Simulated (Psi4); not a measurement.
**C2H2N (SMILES [CH2]C#N) at UM06-L/cc-pVTZ**

Aim: the vertical ionisation energy of C2H2N at UM06-L/cc-pVTZ, from 2 runs. 

The calculation is run with Psi4 1.11.

1 further run of the same task is left out (set aside as unsound or not needed).

## Step 1: The structure to begin with

C2H2N: 5 atoms, total charge 0, spin state doublet. SMILES: `[CH2]C#N`. The coordinates come from a PBE0-D4/def2-TZVP relaxation.

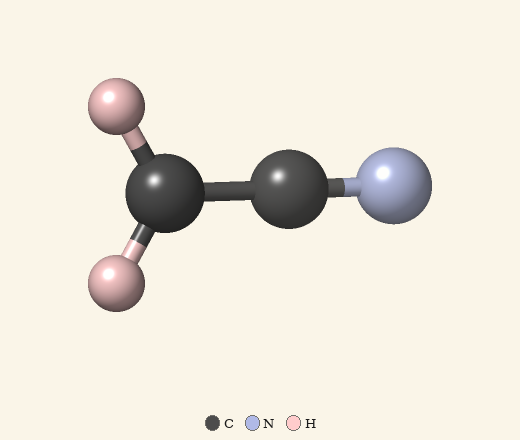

The structure, seen from a chosen angle (carbon dark grey, nitrogen light blue, hydrogen pink).

## Step 2: Energy and forces at UM06-L/cc-pVTZ

c2h2n.xyz

```xyz
5
C2H2N
C     -0.303900     0.342000    -0.317400
C      0.458100    -0.524000     0.433100
N      1.103000    -1.256900     1.068300
H     -1.157100    -0.027100    -0.869600
H     -0.050200     1.392300    -0.355600
```

job.py

```python
import psi4

psi4.set_memory('1600 MB')
psi4.set_num_threads(1)
psi4.set_output_file('c2h2n.out', False)

with open('c2h2n.xyz') as f:
    atoms = ''.join(f.readlines()[2:])
mol = psi4.geometry('0 2\n' + atoms + 'symmetry c1')

options = {'basis': 'cc-pVTZ', 'reference': 'uks', 'puream': True, 'e_convergence': 1e-09, 'd_convergence': 1e-08, 'scf_type': 'pk', 'dft_radial_points': 99, 'dft_spherical_points': 590, 'maxiter': 200}
psi4.set_options(options)

e_tot, wfn = psi4.gradient('m06-l', return_wfn=True)
psi4.oeprop(wfn, 'QUADRUPOLE', 'MULLIKEN_CHARGES', 'DIPOLE', title='M06-L')
print('gradient / Eh bohr^-1')
print(e_tot.np.round(6))
print(f'energy = {wfn.energy():.10f} Eh')
```

Command:

```
python job.py
```

c2h2n.out:

```text
[...]
  Running in c1 symmetry.
[...]
  Nuclear repulsion =   53.104677053252523
[...]
  Multiplicity = 2
[...]
  Nalpha       = 11
  Nbeta        = 10
[...]
    Number of basis functions: 118
[...]
   @UKS iter   1:  -131.93115719566353   -4.64431e-01   5.23291e-03 ADIIS/DIIS
[...]
   @UKS iter  13:  -132.12079876383635   -9.97602e-12   5.59960e-09 DIIS
[...]
   @S^2 Observed:                7.656887316E-01
[...]
  @UKS Final Energy:  -132.12079876383635
   => Energetics <=
    Nuclear Repulsion Energy =             53.1046770532525230
    One-Electron Energy =                -282.2589709524150976
    Two-Electron Energy =                 115.4531230926327368
    DFT Exchange-Correlation Energy =     -18.4196279573065134
    Empirical Dispersion Energy =           0.0000000000000000
    VV10 Nonlocal Energy =                  0.0000000000000000
    Total Energy =                       -132.1207987638363477
[...]
  -Total Gradient:
     Atom            X                  Y                   Z
    ------   -----------------  -----------------  -----------------
       1       -0.001332718038     0.001576700584    -0.001325796120
       2        0.007103691683    -0.008075314273     0.006994867113
       3       -0.005521780476     0.006276089007    -0.005437464620
       4       -0.001280800051    -0.001365826289    -0.000653919433
       5        0.001040209066     0.001578598669     0.000430718340
[...]
 Multipole Moments:
 ------------------------------------------------------------------------------------
     Multipole            Electronic (a.u.)      Nuclear  (a.u.)        Total (a.u.)
 ------------------------------------------------------------------------------------
 L = 1.  Multiply by 2.5417464519 to convert [e a0] to [Debye]
 Dipole X            :          1.1304038           -1.8871716           -0.7567677
 Dipole Y            :         -1.2845840            2.1446184            0.8600343
 Dipole Z            :          1.1133074           -1.8586655           -0.7453581
 Magnitude           :                                                    1.3667169
 L = 2.  Multiply by 1.3450342976 to convert [e a0^2] to [Debye ang]
 Quadrupole XX       :        -45.3098868           32.4370975          -12.8727893
 Quadrupole XY       :         32.2544601          -31.5718719            0.6825882
[...]
  Mulliken Charges: (a.u.)
   Center  Symbol    Alpha    Beta     Spin     Total
       1     C     3.54099  2.72525  0.81573 -0.26624
       2     C     2.85287  3.00727 -0.15440  0.13986
       3     N     3.79457  3.42153  0.37304 -0.21611
       4     H     0.40578  0.42297 -0.01719  0.17125
       5     H     0.40579  0.42297 -0.01718  0.17124
   Total alpha = 11.00000, Total beta = 10.00000, Total charge = -0.00000
```

On the terminal:

```text
gradient / Eh bohr^-1
[[-0.001333  0.001577 -0.001326]
 [ 0.007104 -0.008075  0.006995]
 [-0.005522  0.006276 -0.005437]
 [-0.001281 -0.001366 -0.000654]
 [ 0.00104   0.001579  0.000431]]
energy = -132.1207987638 Eh
```

Run time: 2.2 min. Hardware: 1 thread of Intel Xeon Platinum 8259CL at 2.50GHz (Skylake/Cascade Lake), shared host; peak memory 0.73 GiB.

## Step 3: The singlet cation at the same level

input.in

```
memory 1600 MB

molecule geom {
  1 1
  C     -0.303900     0.342000    -0.317400
  C      0.458100    -0.524000     0.433100
  N      1.103000    -1.256900     1.068300
  H     -1.157100    -0.027100    -0.869600
  H     -0.050200     1.392300    -0.355600
  symmetry c1
  no_reorient
  no_com
}

set basis cc-pVTZ
set puream true
set e_convergence 1e-09
set d_convergence 1e-08
set scf_type pk
set dft_radial_points 99
set dft_spherical_points 590

e, wfn = gradient('m06-l', return_wfn=True)
oeprop(wfn, 'LOWDIN_CHARGES', 'MAYER_INDICES', 'WIBERG_LOWDIN_INDICES')
print_variables()
```

Command:

```
psi4 -i input.in -o input.out -n 1
```

input.out:

```text
[...]
  Running in c1 symmetry.
[...]
  Nuclear repulsion =   53.104677053252523
[...]
  Multiplicity = 1
[...]
  Nalpha       = 10
  Nbeta        = 10
[...]
    Number of basis functions: 118
[...]
   @RKS iter   1:  -131.66677738036810   -2.00051e-01   3.53021e-03 DIIS/ADIIS
[...]
   @RKS iter  11:  -131.74698118257879   -1.11129e-11   4.82258e-09 DIIS
[...]
    Orbital Energies [Eh]
    ---------------------
    Doubly Occupied:
       1A    -14.515173     2A    -10.476964     3A    -10.397749
       4A     -1.182390     5A     -1.048537     6A     -0.804912
       7A     -0.751807     8A     -0.647604     9A     -0.621122
      10A     -0.603033
[...]
  @RKS Final Energy:  -131.74698118257879
   => Energetics <=
    Nuclear Repulsion Energy =             53.1046770532525230
    One-Electron Energy =                -275.7685867280562206
    Two-Electron Energy =                 108.9880346202445480
    DFT Exchange-Correlation Energy =     -18.0711061280196361
    Empirical Dispersion Energy =           0.0000000000000000
    VV10 Nonlocal Energy =                  0.0000000000000000
    Total Energy =                       -131.7469811825787929
[...]
 Multipole Moments:
 ------------------------------------------------------------------------------------
     Multipole            Electronic (a.u.)      Nuclear  (a.u.)        Total (a.u.)
 ------------------------------------------------------------------------------------
 L = 1.  Multiply by 2.5417464519 to convert [e a0] to [Debye]
 Dipole X            :        -14.4326451           14.0574837           -0.3751614
 Dipole Y            :         16.5300350          -16.1101042            0.4199308
 Dipole Z            :        -13.5317836           13.1281164           -0.4036673
 Magnitude           :                                                    0.6928458
[...]
  -Total Gradient:
     Atom            X                  Y                   Z
    ------   -----------------  -----------------  -----------------
       1       -0.011817562006     0.013494940851    -0.011654785006
       2        0.020676751013    -0.023501756758     0.020365965232
       3       -0.012672180582     0.014402476681    -0.012481433506
       4        0.005292611286     0.002154473925     0.003455253157
       5       -0.001474670621    -0.006555719776     0.000319765044
[...]
```

It took 98 s on 1 thread of Intel Xeon Platinum 8259CL at 2.50GHz (Skylake/Cascade Lake), shared host; peak memory 0.73 GiB.

## Step 4: Outcome

At UM06-L/cc-pVTZ:

```
                                          quantity          value
                       doublet C2H2N: total energy  -132.12080 Eh
                      doublet C2H2N: dipole moment         3.47 D
 doublet C2H2N: HOMO energy (highest over α and β)       -6.57 eV
  doublet C2H2N: LUMO energy (lowest over α and β)       -4.18 eV
                               doublet C2H2N: ⟨S²⟩          0.766
           doublet C2H2N: largest force on an atom     0.660 eV/Å
                      singlet cation: total energy  -131.74698 Eh
                       singlet cation: HOMO energy      -16.41 eV
                       singlet cation: LUMO energy      -13.67 eV
                     singlet cation: HOMO–LUMO gap        2.74 eV
          singlet cation: largest force on an atom     1.920 eV/Å
vertical ionisation energy (to the singlet cation)      10.172 eV
```

Removing an electron at fixed nuclei costs 10.17 eV (981 kJ/mol). The largest force (doublet C2H2N) is 0.66 eV/Å: the shape isn't a stationary point for this species at this level. Only the singlet of the ionised species was computed; a triplet could lie lower. Mulliken charges (doublet C2H2N) run from -0.27 on C1 to +0.17 on H4; they depend strongly on the basis.
